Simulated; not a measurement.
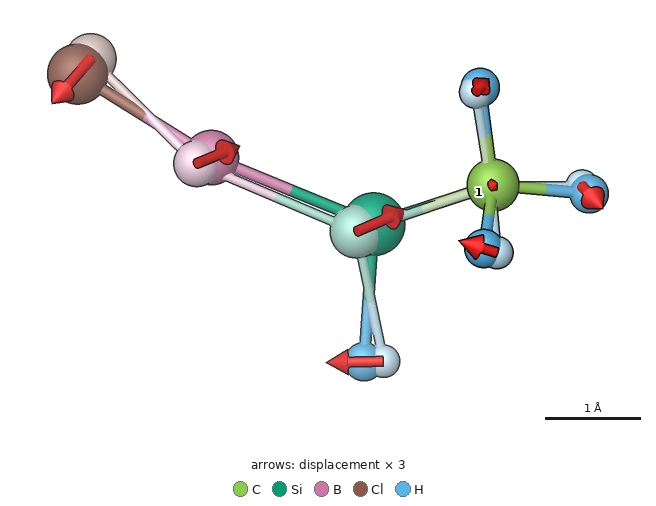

This is a relaxation of CH$_{4}$BClSi. The starting structure is drawn faded, the final one solid; red arrows show the displacements, 3 times their true length. The two geometries are superimposed by the best rigid fit.

The picture is a ball-and-stick view, seen at a tilt.

All numbers below come from RKS PBE0-D4/def2-TZVP.

The input:
```yaml
crystal:
  periodic: [false, false, false]
  atoms:
    - {symbol: C, position_ang: [-0.127390, 1.102870, 0.607090]}
    - {symbol: Si, position_ang: [0.558980, -0.316120, -0.459260]}
    - {symbol: B, position_ang: [-0.341840, -1.914310, -0.599860]}
    - {symbol: Cl, position_ang: [-1.298950, -2.881010, -1.583280]}
    - {symbol: H, position_ang: [0.275880, 1.064710, 1.615660]}
    - {symbol: H, position_ang: [0.122510, 2.074180, 0.188730]}
    - {symbol: H, position_ang: [-1.209060, 1.043180, 0.681340]}
    - {symbol: H, position_ang: [2.019870, -0.173500, -0.450420]}
basis:
  gaussian: {orbitals: def2-TZVP}
hamiltonian: {xc: pbe0, dispersion: d4}
relax: {f_tol: 0.005, max_steps: 200}
```

Run as
```bash
dft run in.yaml --threads 2 --pin off --events-out ev --progress --plain --max-ram 4352MiB
```

What happened in the run?

The largest move after the best rigid fit is that of Cl4, 0.27 Å. Largest moves by element: Cl 0.27 Å, Si 0.24 Å, B 0.22 Å, H 0.21 Å, C 0.03 Å. Some distances before and after: Si2–H8 1.468 → 1.489 Å, C1–Si2 1.903 → 1.885 Å, Si2–B3 1.840 → 1.856 Å, B3–Cl4 1.679 → 1.683 Å. Bond angles that change, for instance: Si2–B3–Cl4 145.5° → 161.8°, B3–Si2–H8 124.9° → 109.1°, C1–Si2–H8 106.4° → 114.6°. After 7 accepted moves (8 points after the start) the energy has fallen by 0.212 eV. The largest force component goes from 1.3 to 0.003 eV/Å. The line search rejected the trial step at point 6 of the run, counted from 0.

The PBE0-D4/def2-TZVP relaxation behind this (8 atoms in its input) took 17 s on 2 threads of Intel Xeon 6975P-C. The host was shared, so the time is rough. The program was a development build.
